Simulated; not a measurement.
System: Al2ZnIr4, space group Fd-3m (No. 227), 14 atoms in the cell, a structure borrowed from another compound.

```cif
data_structure
_symmetry_space_group_name_H-M 'P 1'
_symmetry_Int_Tables_number 1
_cell_length_a 6.2717
_cell_length_b 6.2717
_cell_length_c 6.2717
_cell_angle_alpha 60.000
_cell_angle_beta 60.000
_cell_angle_gamma 60.000
_cell_volume 174.43
loop_
_atom_site_label
_atom_site_type_symbol
_atom_site_fract_x
_atom_site_fract_y
_atom_site_fract_z
_atom_site_occupancy
Zn1 Zn 0.12500 0.12500 0.12500 1
Zn2 Zn 0.87500 0.87500 0.87500 1
Al1 Al 0.50000 0.50000 0.50000 1
Al2 Al 0.00000 0.50000 0.50000 1
Al3 Al 0.50000 0.50000 0.00000 1
Al4 Al 0.50000 0.00000 0.50000 1
Ir1 Ir 0.26410 0.26410 0.26410 1
Ir2 Ir 0.29230 0.73590 0.73590 1
Ir3 Ir 0.26410 0.26410 0.70770 1
Ir4 Ir 0.73590 0.29230 0.73590 1
Ir5 Ir 0.70770 0.26410 0.26410 1
Ir6 Ir 0.73590 0.73590 0.73590 1
Ir7 Ir 0.26410 0.70770 0.26410 1
Ir8 Ir 0.73590 0.73590 0.29230 1
```

Method: DFT with a composed functional (0.31 rPW86 + 0.69 B88 exchange, PBE correlation), PAW plane waves, no spin polarisation, 7×7×7 k mesh, 420 eV cutoff, Fermi-Dirac smearing of 0.1 eV.

What Bader charges does it give?

The Bader charges are Al +2.23 e, Zn +0.26 e and Ir −1.18 e. Summed over the cell, Al gives up most (8.9 e) and Ir takes most (9.5 e).

The structure was built from a prototype or by substitution, so it need not be a known phase. The atoms aren't at rest in this cell (largest force 4.3 eV/Å), so the relaxed material can differ. The cell is at 132 GPa in this functional. Spin-orbit coupling is left out, which matters for Ir.

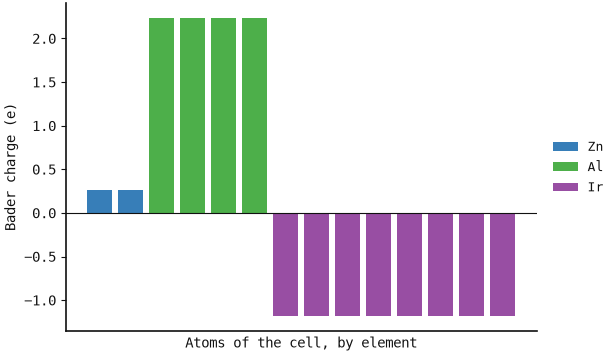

Bader charges of the atoms (positive: electrons lost).

Time and hardware: the run behind this (14 atoms in its input) took 4.4 min on one thread (processor not recorded). The program was a development build.
